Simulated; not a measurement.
# Layer-resolved density of states of Fe(100)-(3x1)-N, hollow site

The density of states of Fe(100)-(3x1)-N, hollow site, projected onto the atoms of each layer (PBE-D3(BJ), 8 × 20 k-points in the plane). Symbols along the top name the layers, the dashed line is the Fermi level. The brightest or darkest 1 % of values share one colour.

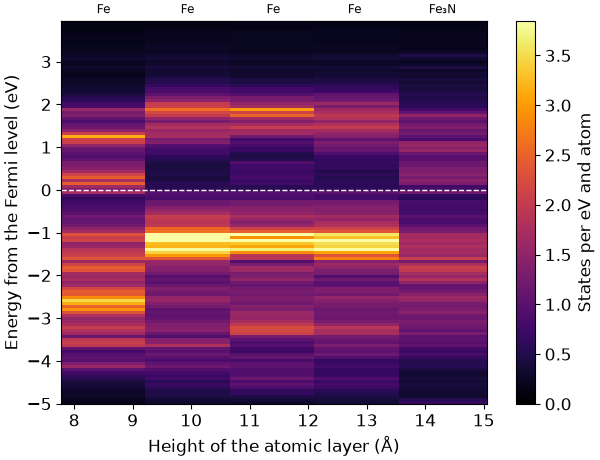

Within 1 eV of the Fermi level the Fe layer at 8.5 Å has the most states, 1.31 per eV and atom, and several layers, among them the Fe one at 11.4 Å, the fewest, 1.05.

Unless a measurement is named, the values are calculated.

Cost of the run (SCF and DOS, PBE-D3(BJ), spin-polarised, Fe15N, 16 atoms, k-mesh 8×20×1, cutoff 420 eV): 12 min of wall time on 8 threads of Arm Neoverse V2, shared host.
